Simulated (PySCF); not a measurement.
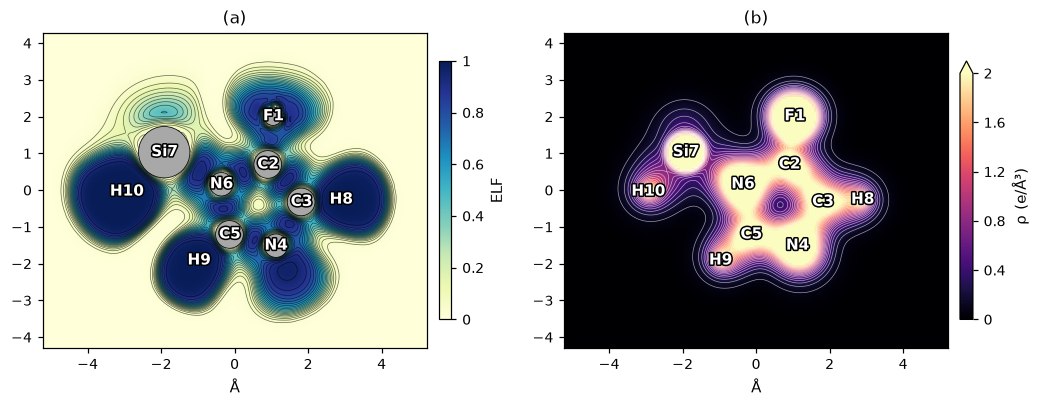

*C3H5FN2Si. (a) ELF; (b) electron density on the plane of atoms N4, C5 and N6. Grey discs cover the atomic cores in the ELF map.*

Geometry: PBE0-D3(BJ)/def2-SVP.

Computed with PBE0/pcSseg-1, SCF density, gas phase, non-relativistic in PySCF 2.14.0.

Input

```
{"job": {"kind": "nmr", "xc": "PBE0", "basis": "pcSseg-1"}, "charge": 0, "multiplicity": 1}
F     -0.240923     1.863153     0.102054
C     -0.612316     0.606308    -0.053895
C     -1.840217     0.023341    -0.178920
N     -1.663556    -1.331272    -0.319940
C     -0.379132    -1.539499    -0.280026
N      0.345989    -0.373460    -0.114976
Si     2.114764    -0.174017     0.000764
H     -2.818309     0.499802    -0.174278
H      0.114649    -2.508409    -0.363641
H      2.654376    -1.551906    -0.139760
H      2.462944     0.411397     1.322696
H      2.586108     0.708755    -1.099136
```

Launched as:

```sh
OMP_NUM_THREADS=1 python probes_run.py task.json out
```

### Interpret the plot.

- The section cuts through F, C, N, Si and H sites.
- C–N (1.30 Å): the density is about 2.6 e/Å³ at the midpoint; the ELF peaks at about 0.90 between the atoms: a covalent bond.
- C–F (1.32 Å): ρ is about 2.4 e/Å³ halfway; the ELF peaks at about 0.85 between the atoms: a polar covalent bond.
- C–C (1.36 Å): ρ is about 2.2 e/Å³ halfway; the ELF peaks at about 0.90 between the atoms, as expected for localised, covalent bonding.
- Si–N (1.78 Å): ρ at the midpoint is about 0.96 e/Å³; the ELF peaks at about 0.95 between the atoms; a shared but strongly polarised pair.
- C–H (1.09 Å): the density is about 2 e/Å³ at the midpoint; the ELF climbs to about 1 towards the hydrogen, as it does in any bond to H: a covalent bond by its length.
- The ELF also peaks beside N4 and F1, away from the bonds: lone-pair regions.

The PBE0/pcSseg-1 NMR shielding run behind this (12 atoms in its input) took 19 s (wall time) on one thread of Arm Neoverse V2, with a peak memory of 0.87 GiB. The host was shared, so the time is rough.
